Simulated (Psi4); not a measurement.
# wB97M-V/def2-TZVPP run of BHF2 (SMILES FBF)

Aim: the vertical ionisation energy of BHF2 at wB97M-V/def2-TZVPP, from 2 runs. Input form: a Python script.

Program for the calculation: Psi4 1.11.

1 further run of the same task is left out (set aside as unsound or not needed).

## Step 1: Starting point

The species is BHF2 (4 atoms), meant as a singlet with charge 0. As SMILES, `FBF`. The shape is that of a PBE0-D4/def2-TZVP optimisation.

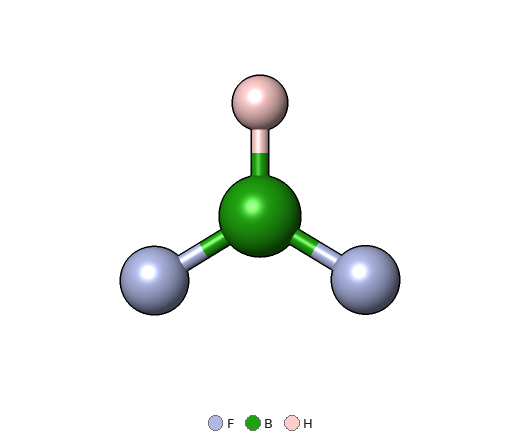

Viewed from a chosen angle; fluorine light blue, boron green, hydrogen pink.

## Step 2: A single-point energy at wB97M-V/def2-TZVPP

The input, bf2h.xyz:

```xyz
4
BF2H
F      1.154300     0.456900    -0.361900
B     -0.001900    -0.031000     0.025200
F     -1.095400     0.528700    -0.438900
H     -0.057000    -0.954600     0.775600
```

The input, run.py:

```python
import psi4

psi4.set_memory('1600 MB')
psi4.set_num_threads(1)
psi4.core.set_output_file('output.dat', False)

with open('bf2h.xyz') as f:
    atoms = ''.join(f.readlines()[2:])
molecule = psi4.geometry('0 1\n' + atoms + 'symmetry c1')

psi4.set_options({
    'basis': 'def2-TZVPP',
    'reference': 'rks',
    'puream': True,
    'e_convergence': 1e-09,
    'd_convergence': 1e-08,
    'scf_type': 'pk',
    'dft_radial_points': 99,
    'dft_spherical_points': 590,
})

e, wfn = psi4.energy("wb97m-v", return_wfn=True)
print('E =', round(e, 9))
for k, v in sorted(psi4.core.scalar_variables().items()):
    print(f'{k:45s} {v:18.10f}')
```

Command:

```
$ python run.py
```

output.dat:

```text
=> Loading Basis Set <=

    Name: DEF2-TZVPP
    Role: ORBITAL
    Keyword: BASIS

         ---------------------------------------------------------
                                   SCF
                              RKS Reference
                        1 Threads,   1525 MiB Core
         ---------------------------------------------------------

  ==> Geometry <==

    Molecular point group: c1
    Full point group: C1

    Geometry (in Angstrom), charge = 0, multiplicity = 1:

       Center              X                  Y                   Z               Mass
    ------------   -----------------  -----------------  -----------------  -----------------
         F            1.133492954853     0.108567733864    -0.078882533438    18.998403162730
         B           -0.022707045147    -0.379332266136     0.308217466562    11.009305360000
         F           -1.116207045147     0.180367733864    -0.155882533438    18.998403162730
         H           -0.077807045147    -1.302932266136     1.058617466562     1.007825032230

  Running in c1 symmetry.

  Rotational constants: A =      2.47849  B =      0.34987  C =      0.30659 [cm^-1]
  Rotational constants: A =  74303.28521  B =  10488.92031  C =   9191.42547 [MHz]
  Nuclear repulsion =   61.888554759542060

  Charge       = 0
  Multiplicity = 1
  Electrons    = 24
  Nalpha       = 12
  Nbeta        = 12

  ==> Algorithm <==

  SCF Algorithm Type is PK.
  DIIS enabled.
  MOM disabled.
  Fractional occupation disabled.
  Guess Type is SAD.
  Energy threshold   = 1.00e-09
  Density threshold  = 1.00e-08
  Integral threshold = 1.00e-12

  ==> Primary Basis <==

  Basis Set: DEF2-TZVPP
    Blend: DEF2-TZVPP
    Number of shells: 39
    Number of basis functions: 107
    Number of Cartesian functions: 123
    Spherical Harmonics?: true
    Max angular momentum: 3

  ==> DFT Potential <==

   => LibXC <=

    Version 7.1.2

   => Composite Functional: WB97M-V <=

    wB97M-V Hyb-GGA Exchange-Correlation Functional

    Deriv               =              1
    GGA                 =           TRUE
    Meta                =           TRUE

    Exchange Hybrid     =           TRUE
    MP2 Hybrid          =          FALSE

   => Exchange-Correlation Functionals <=

    1.0000   wB97M-V exchange-correlation functional

   => Exact (HF) Exchange <=

    0.8500            HF,LR [omega = 0.3000]
    0.1500               HF

   => LibXC Density Thresholds  <==

    XC_HYB_MGGA_XC_WB97M_V:  1.00E-13

   => VV10 Non-Local Parameters <=

    VV10 B              =     6.0000E+00
    VV10 C              =     1.0000E-02

   => Molecular Quadrature <=

    Radial Scheme          =       TREUTLER
    Pruning Scheme         =           NONE
    Nuclear Scheme         =       TREUTLER

    Blocking Scheme        =         OCTREE
    BS radius alpha        =              1
    Pruning alpha          =              1
    Radial Points          =             99
    Spherical Points       =            590
    Total Points           =         226790
    Total Blocks           =           1710
    Max Points             =            256
    Max Functions          =            105
    Weights Tolerance      =       1.00E-15

  ==> Integral Setup <==

  Using in-core PK algorithm.
   Calculation information:
      Number of atoms:                   4
      Number of AO shells:              39
      Number of primitives:             68
      Number of atomic orbitals:       123
      Number of basis functions:       107

      Integral cutoff                 1.00e-12
      Number of threads:                 1

  Performing in-core PK
  Using 50086593 doubles for integral storage.
  We computed 287623 shell quartets total.
  Whereas there are 304590 unique shell quartets.

  Computing range-separated integrals for PK
  We computed 287623 wK shell quartets total.
  Whereas there are 304590 wK unique shell quartets.

  ==> DiskJK: Disk-Based J/K Matrices <==

    J tasked:                  Yes
    K tasked:                  Yes
    wK tasked:                 Yes
    Omega:               3.000E-01
    Memory [MiB]:             1000
    Schwarz Cutoff:          1E-12

  Cached 9.1% of DFT collocation blocks in 0.130 [GiB].

  Minimum eigenvalue in the overlap matrix is 9.7249836309E-04.
  Reciprocal condition number of the overlap matrix is 1.7505930405E-04.
    Using symmetric orthogonalization.

  ==> Pre-Iterations <==

  SCF Guess: Superposition of Atomic Densities via on-the-fly atomic UHF (no occupation information).

   -------------------------
    Irrep   Nso     Nmo
   -------------------------
     A        107     107
   -------------------------
    Total     107     107
   -------------------------

  ==> Iterations <==

                        Total Energy        Delta E     RMS |[F,P]|

   @RKS iter SAD:  -224.53239224672149   -2.24532e+02   0.00000e+00
   @RKS iter   1:  -225.23407557324623   -7.01683e-01   4.12498e-03 DIIS/ADIIS
   @RKS iter   2:  -225.23230547387391    1.77010e-03   4.45966e-03 DIIS/ADIIS
   @RKS iter   3:  -225.28968573691074   -5.73803e-02   1.16505e-04 DIIS/ADIIS
   @RKS iter   4:  -225.28977808651624   -9.23496e-05   4.62564e-05 DIIS
   @RKS iter   5:  -225.28978813177665   -1.00453e-05   5.08850e-06 DIIS
   @RKS iter   6:  -225.28978835601202   -2.24235e-07   1.20070e-06 DIIS
   @RKS iter   7:  -225.28978836731281   -1.13008e-08   1.99833e-07 DIIS
   @RKS iter   8:  -225.28978836761047   -2.97661e-10   1.19833e-07 DIIS
   @RKS iter   9:  -225.28978836765776   -4.72937e-11   3.40415e-08 DIIS
   @RKS iter  10:  -225.28978836766245   -4.68958e-12   3.16530e-09 DIIS
  Energy and wave function converged.

  ==> Post-Iterations <==

   Electrons on quadrature grid:
      Ntotal   =   24.0000002363 ; deviation = 2.363e-07

    Orbital Energies [Eh]
    ---------------------

    Doubly Occupied:

       1A    -24.928739     2A    -24.928703     3A     -7.009459
       4A     -1.384597     5A     -1.355790     6A     -0.710398
       7A     -0.656760     8A     -0.636960     9A     -0.616647
      10A     -0.560110    11A     -0.545267    12A     -0.487751

    Virtual:

      13A      0.059103    14A      0.090498    15A      0.125872
      16A      0.128434    17A      0.186278    18A      0.225221
      19A      0.381495    20A      0.395408    21A      0.490906
      22A      0.500239    23A      0.511312    24A      0.554719
      25A      0.597528    26A      0.673016    27A      0.698438
      28A      0.699678    29A      0.744644    30A      0.756912
      31A      0.786511    32A      0.826624    33A      0.858536
      34A      0.903102    35A      0.960643    36A      0.972064
      37A      0.996251    38A      1.149329    39A      1.262063
      40A      1.307389    41A      1.429566    42A      1.692371
      43A      1.740714    44A      1.789491    45A      1.792532
      46A      1.831920    47A      1.879104    48A      1.914638
      49A      1.988839    50A      2.079249    51A      2.136252
      52A      2.188733    53A      2.269794    54A      2.335807
      55A      2.360629    56A      2.436089    57A      2.517493
      58A      2.753767    59A      2.789693    60A      2.821461
      61A      2.892955    62A      2.937443    63A      3.020738
      64A      3.182094    65A      3.443376    66A      3.493285
      67A      3.516336    68A      3.670979    69A      3.686776
      70A      3.781432    71A      3.864855    72A      3.945635
      73A      4.039617    74A      4.202480    75A      4.270814
      76A      4.302056    77A      4.344345    78A      4.421652
      79A      4.778186    80A      5.070845    81A      6.955401
      82A      6.958516    83A      6.976906    84A      6.981978
      85A      7.014460    86A      7.086784    87A      7.109135
      88A      7.142115    89A      7.210149    90A      7.229204
      91A      7.268972    92A      7.270825    93A      7.468839
      94A      7.552734    95A      8.414557    96A      8.504210
      97A      8.539484    98A      8.559410    99A      8.846648
     100A      8.926011   101A      8.976111   102A      9.022736
     103A      9.079068   104A      9.259383   105A     16.044232
     106A     57.503914   107A     57.706458

    Final Occupation by Irrep:
              A
    DOCC [    12 ]
    NA   [    12 ]
    NB   [    12 ]

  @RKS Final Energy:  -225.28978836766245

   => Energetics <=

    Nuclear Repulsion Energy =             61.8885547595420604
    One-Electron Energy =                -435.1161606794456134
    Two-Electron Energy =                 166.3725933436985258
    DFT Exchange-Correlation Energy =     -18.5357144706757708
    Empirical Dispersion Energy =           0.0000000000000000
    VV10 Nonlocal Energy =                  0.1009386792183460
    Total Energy =                       -225.2897883676624531

Computation Completed

Properties will be evaluated at   0.000000,   0.000000,   0.000000 [a0]

Properties computed using the SCF density matrix

 Multipole Moments:

 ------------------------------------------------------------------------------------
     Multipole            Electronic (a.u.)      Nuclear  (a.u.)        Total (a.u.)
 ------------------------------------------------------------------------------------

 L = 1.  Multiply by 2.5417464519 to convert [e a0] to [Debye]
 Dipole X            :          0.0515636           -0.0675938           -0.0160301
 Dipole Y            :          0.8676923           -1.1322755           -0.2645832
 Dipole Z            :         -0.7049619            0.9199550            0.2149930
 Magnitude           :                                                    0.3412964

 ------------------------------------------------------------------------------------

	total time  =         31 seconds =       0.52 minutes
```

On the terminal:

```text
E = -225.289788368
CURRENT ENERGY                                   -225.2897883677
CURRENT REFERENCE ENERGY                         -225.2897883677
DD SOLVATION ENERGY                                 0.0000000000
DFT FUNCTIONAL TOTAL ENERGY                      -225.2897883677
DFT TOTAL ENERGY                                 -225.2897883677
DFT VV10 ENERGY                                     0.1009386792
DFT XC ENERGY                                     -18.5357144707
GRID ELECTRONS ALPHA                               12.0000001182
GRID ELECTRONS BETA                                12.0000001182
GRID ELECTRONS TOTAL                               24.0000002363
NUCLEAR REPULSION ENERGY                           61.8885547595
ONE-ELECTRON ENERGY                              -435.1161606794
PCM POLARIZATION ENERGY                             0.0000000000
PE ENERGY                                           0.0000000000
SCF ITERATION ENERGY                             -225.2897883677
SCF ITERATIONS                                     10.0000000000
SCF TOTAL ENERGY                                 -225.2897883677
TWO-ELECTRON ENERGY                               166.3725933437
XC GRID RADIAL POINTS                              99.0000000000
XC GRID SPHERICAL POINTS                          590.0000000000
XC GRID TOTAL POINTS                           226790.0000000000
```

Run time: 32 s. Hardware: 1 thread of Intel Xeon 6975P-C (Granite Rapids), shared host; peak memory 0.73 GiB.

(Continued in part 2 of 2.)
